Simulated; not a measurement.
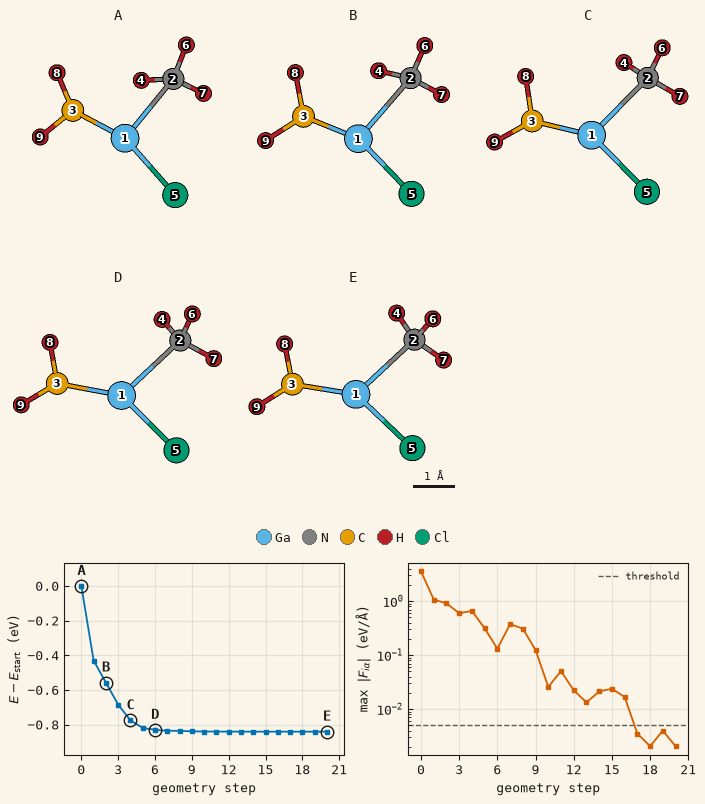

Frames of a relaxation of CH5ClGaN (started from a transition state, displaced along its imaginary mode), marked on the history of the run. A ball-and-stick model, seen at a tilt.

The calculation used RKS PBE0-D4/def2-TZVP. (force threshold 0.005 eV/Å; at most 200 steps)

Describe the path.

Answer. After 20 geometry steps the energy has fallen by 0.840 eV. Largest force component: 3.6 eV/Å at the start, 0.0021 eV/Å at the end. H4 moves most after the best rigid fit: 0.88 Å. By element the largest moves are H 0.88 Å, C 0.49 Å, Cl 0.39 Å, Ga 0.28 Å, N 0.16 Å. Among the contacts that change: Ga1–C3 1.875 → 1.805 Å, N2–H4 0.955 → 1.015 Å, C3–H8 1.115 → 1.087 Å, Ga1–N2 2.135 → 2.107 Å. Bond angles that change, for instance: Ga1–N2–H4 76.3° → 109.3°, N2–Ga1–C3 81.1° → 110.3°, N2–Ga1–Cl5 110.6° → 95.9°. From step 0 to 2: H9 moves most (0.38 Å), energy −0.557 eV. From step 2 to 4: H4 moves most (0.34 Å), energy −0.218 eV. From step 4 to 6: H atoms move most (0.24 Å), energy −0.055 eV. From step 6 to 20: H atoms move most (0.19 Å), energy −0.010 eV.

Run time: a run of the PBE0-D4/def2-TZVP calculation behind this (9 atoms in its input) took 1.7 min on 4 threads of Arm Neoverse N1. Launch command: `dft run in.yaml --threads 4 --pin off --events-out ev --progress --plain --max-ram 9574MiB`. The host was shared, and the program was a development build.
